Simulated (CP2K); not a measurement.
# PM3 run of CH4BClSi (SMILES Cl[SiH]1BC1)

What is the vertical electron affinity of CH4BClSi at PM3? 

Program for the calculation: CP2K 2026.2.

5 further runs of the same task are left out: 1 that didn't finish, 4 set aside as unsound or not needed.

## Step 1: The structure to begin with

The species is CH4BClSi (8 atoms), meant as a singlet with charge 0. As SMILES, `Cl[SiH]1BC1`. Geometry: a rough force-field guess.

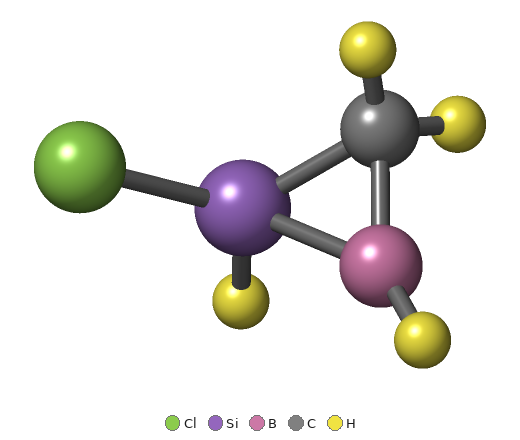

Viewed from a chosen angle; chlorine green, silicon purple, boron pink, carbon grey, hydrogen yellow.

## Step 2: Energy and gradient at PM3

Contents of molecule.xyz:

```xyz
8

Cl     1.636100     1.728600    -1.098400
Si    -0.160800     0.652700    -0.811600
B     -0.185200     0.020100     1.116200
C      0.133800    -0.946000    -0.093700
H     -1.477600     1.247700    -1.060100
H     -0.222500     0.240600     2.289400
H      1.116800    -1.361100    -0.148200
H     -0.748500    -1.639800    -0.249400
```

Contents of job.inp:

```
&GLOBAL
   PROJECT_NAME job
   RUN_TYPE ENERGY_FORCE
   PRINT_LEVEL MEDIUM
&END GLOBAL

&FORCE_EVAL
   METHOD Quickstep
   &DFT
      CHARGE 0
      MULTIPLICITY 1
      # Quickstep
      &QS
         METHOD PM3
         EPS_DEFAULT 1.0E-10
         &SE
            &COULOMB
               CUTOFF [angstrom] 50
               RC_RANGE [angstrom] 0
            &END COULOMB
            &EXCHANGE
               CUTOFF [angstrom] 50
               RC_RANGE [angstrom] 0
            &END EXCHANGE
         &END SE
      &END QS
      &POISSON
         PERIODIC NONE
         POISSON_SOLVER ANALYTIC
      &END POISSON
      &SCF
         SCF_GUESS ATOMIC
         EPS_SCF 1.0E-07
         MAX_SCF 80
         ADDED_MOS 4
         &DIAGONALIZATION
            ALGORITHM STANDARD
         &END DIAGONALIZATION
         &MIXING
            METHOD DIRECT_P_MIXING
            ALPHA 0.4
         &END MIXING
      &END SCF
      # extra output
      &PRINT
         &MOMENTS
            PERIODIC F
            REFERENCE COM
            MAX_MOMENT 1
         &END MOMENTS
         &MO ON
            ENERGIES T
            OCCUPATION_NUMBERS T
            NDIGITS 6
            &EACH
               QS_SCF 0
            &END EACH
            ADD_LAST NUMERIC
         &END MO
         &HIRSHFELD OFF
         &END HIRSHFELD
      &END PRINT
   &END DFT
   &SUBSYS
      &CELL
         ABC [angstrom] 11.1 11.4 11.4
         PERIODIC NONE
      &END CELL
      &TOPOLOGY
         COORD_FILE_NAME molecule.xyz
         COORD_FILE_FORMAT XYZ
         &CENTER_COORDINATES
         &END CENTER_COORDINATES
      &END TOPOLOGY
   &END SUBSYS
   # extra output
   &PRINT
      &FORCES ON
      &END FORCES
   &END PRINT
&END FORCE_EVAL
```

Started as:

```console
$ OMP_NUM_THREADS=1 cp2k.psmp -i job.inp -o job.out
```

The log of the run:

```text
CP2K| version string:                                       CP2K version 2026.2
[...]
 GLOBAL| Method name                                                        CP2K
[...]
 GLOBAL| Run type                                                   ENERGY_FORCE
[...]
                             - Atoms:                                          8
[...]
                             - Spherical basis functions:                     20
[...]
 Number of electrons:                                                         22
[...]
     1 P_Mix/Diag. 0.40E+00    0.0     0.71842727       -18.7535671212 -1.88E+01
[...]
    32 DIIS/Diag.  0.42E-07    0.0     0.00000007       -23.0300613497 -2.13E-14
  *** SCF run converged in    32 steps ***
  Core-core repulsion energy [eV]:                            983.85368179556383
  Core Hamiltonian energy [eV]:                              -928.21897859142894
  Two-electron integral energy [eV]:                        -1364.62908566051919
  Electronic energy [eV]:                                   -1610.53352142168865
  Total energy [eV]:                                         -626.67983962612470
  Atomic reference energy [eV]:                               626.90598135409277
  Heat of formation [kcal/mol]:                                 5.21495254777703
[...]
 SE_DIPOLE| Moment [Debye]          1.92102512       0.89394671       1.51674478
 SE_DIPOLE| Derivative [a.u.]       0.00000000       0.00000000       0.00000000
 ENERGY| Total FORCE_EVAL ( QS ) energy [hartree]            -23.030061349677851
 FORCES| Atomic forces [hartree/bohr]
 FORCES|   Atom     x               y               z               |f|
 FORCES|      1 -1.11229103E-02 -2.15158553E-03 -1.94366874E-03   1.14946205E-02
 FORCES|      2  1.37880578E-02  4.32111538E-03  2.59737342E-02   2.97223391E-02
 FORCES|      3  6.76141143E-03  3.77620193E-03 -1.58064326E-02   1.76016958E-02
 FORCES|      4 -4.27005586E-02  8.69580573E-03 -5.18507667E-03   4.38843909E-02
 FORCES|      5  4.79939153E-04  9.92926878E-04 -6.38118154E-03   6.47577973E-03
 FORCES|      6 -3.31476834E-04 -4.45988059E-03 -7.01635861E-03   8.32043869E-03
 FORCES|      7  8.79318816E-03 -1.35018377E-02  3.12154077E-03   1.64123062E-02
 FORCES|      8  2.43323492E-02  2.32725385E-03  7.23744319E-03   2.54923500E-02
 FORCES| Sum    -3.60822483E-16  6.24500451E-17  1.19695920E-16
 FORCES| Total atomic force                                       3.85253145E-16
[...]
```

It took 0.46 s on 1 thread of Arm Neoverse N1, shared host; peak memory 0.13 GiB.

## Step 3: The doublet anion, same level

molecule.xyz is that of step 2.

Contents of job.inp:

```
&GLOBAL
    PROJECT job
    RUN_TYPE ENERGY_FORCE
    PRINT_LEVEL MEDIUM
&END

&FORCE_EVAL
    METHOD QUICKSTEP
    &DFT
        CHARGE -1
        MULTIPLICITY 2
        UNRESTRICTED_KOHN_SHAM T
        ! Quickstep
        &QS
            METHOD PM3
            EPS_DEFAULT 1.0E-10
            &SE
                &COULOMB
                    CUTOFF [angstrom] 50
                    RC_RANGE [angstrom] 0
                &END
                &EXCHANGE
                    CUTOFF [angstrom] 50
                    RC_RANGE [angstrom] 0
                &END
            &END
        &END
        &POISSON
            PERIODIC NONE
            POISSON_SOLVER ANALYTIC
        &END
        &SCF
            SCF_GUESS ATOMIC
            EPS_SCF 1.0E-07
            MAX_SCF 30
            &OT
                MINIMIZER CG
                PRECONDITIONER FULL_ALL
            &END
            &OUTER_SCF
                EPS_SCF 1.0E-07
                MAX_SCF 10
            &END
        &END
        ! extra output
        &PRINT
            &MOMENTS
                PERIODIC F
                REFERENCE COM
                MAX_MOMENT 1
            &END
            &MO_CUBES
                NLUMO 1
                NHOMO -1
                WRITE_CUBE F
            &END
            &HIRSHFELD OFF
            &END
        &END
    &END
    &SUBSYS
        &CELL
            ABC 11.1 11.4 11.4
            PERIODIC NONE
        &END
        &TOPOLOGY
            COORD_FILE_NAME molecule.xyz
            COORD_FILE_FORMAT XYZ
            &CENTER_COORDINATES
            &END
        &END
    &END
    ! extra output
    &PRINT
        &FORCES ON
        &END
    &END
&END
```

Started as:

```console
$ OMP_NUM_THREADS=1 cp2k.psmp job.inp > job.out
```

The log of the run:

```text
CP2K| version string:                                       CP2K version 2026.2
[...]
 GLOBAL| Method name                                                        CP2K
[...]
 GLOBAL| Run type                                                   ENERGY_FORCE
[...]
                             - Atoms:                                          8
[...]
                             - Spherical basis functions:                     20
[...]
 Number of electrons:                                                         12
[...]
     1 OT CG       0.15E+00    0.0     0.19307171       -18.4970425240 -1.85E+01
[...]
    16 OT CG       0.11E+01    0.0     0.00000004       -23.0717296181 -2.55E-12
  *** SCF run converged in    16 steps ***
  Core-core repulsion energy [eV]:                            983.85368179556383
  Core Hamiltonian energy [eV]:                              -954.23956100777730
  Two-electron integral energy [eV]:                        -1314.85562332111590
  Electronic energy [eV]:                                   -1611.66737266833525
  Total energy [eV]:                                         -627.81369087277130
  Atomic reference energy [eV]:                               626.90598135409277
  Heat of formation [kcal/mol]:                               -20.93228043141686
[...]
 SE_DIPOLE| Moment [Debye]         -0.05566165       0.98416975       0.43872387
 SE_DIPOLE| Derivative [a.u.]       0.00000000       0.00000000       0.00000000
 *** WARNING in qs_scf_post_se.F:140 :: Printing of MO cube files not ***
 *** implemented for Semi-Empirical method.                           ***
 ENERGY| Total FORCE_EVAL ( QS ) energy [hartree]            -23.071729618099297
 FORCES| Atomic forces [hartree/bohr]
 FORCES|   Atom     x               y               z               |f|
 FORCES|      1  1.19784690E-02  1.10362355E-02  9.60966873E-04   1.63158104E-02
 FORCES|      2  1.21894654E-02 -2.01740495E-03 -2.91465257E-03   1.26944156E-02
 FORCES|      3  7.32634800E-03  1.77902706E-03 -8.23001997E-03   1.11612518E-02
 FORCES|      4 -4.51832161E-02 -4.12397478E-03  3.78998369E-04   4.53726110E-02
 FORCES|      5 -1.72233940E-02  3.42405633E-03  2.77161763E-03   1.77778325E-02
 FORCES|      6 -1.44136056E-03 -2.55790978E-03 -4.64493672E-03   5.49507597E-03
 FORCES|      7  7.73203194E-03 -1.06338832E-02  2.79866979E-03   1.34423340E-02
 FORCES|      8  2.46216565E-02  3.09385387E-03  8.87935660E-03   2.63560405E-02
 FORCES| Sum    -6.10622664E-16  2.84494650E-16  2.15105711E-16
 FORCES| Total atomic force                                       7.07154658E-16
[...]
```

Wall time 1.8 s (1 thread of Arm Neoverse N1, shared host); peak memory 0.14 GiB.

## Step 4: Summary of results

At PM3:

| quantity | value |
| --- | --- |
| singlet CH4BClSi: total energy | -23.03006 Eh |
| singlet CH4BClSi: dipole moment | 2.61 D |
| singlet CH4BClSi: HOMO energy | -8.81 eV |
| singlet CH4BClSi: LUMO energy | -0.95 eV |
| singlet CH4BClSi: HOMO–LUMO gap | 7.86 eV |
| singlet CH4BClSi: heat of formation at this unrelaxed shape | 5.2 kcal/mol |
| singlet CH4BClSi: largest force on an atom | 2.257 eV/Å |
| doublet anion: total energy | -23.07173 Eh |
| doublet anion: heat of formation at this unrelaxed shape | -20.9 kcal/mol |
| doublet anion: largest force on an atom | 2.333 eV/Å |
| vertical electron affinity (to the doublet anion) | 1.134 eV |

In words: At fixed nuclei the extra electron is bound by 1.13 eV (109 kJ/mol). The largest force (singlet CH4BClSi) is 2.26 eV/Å: the shape isn't a stationary point for this species at this level. A minimal valence basis can't be trusted even for the sign of an electron affinity.
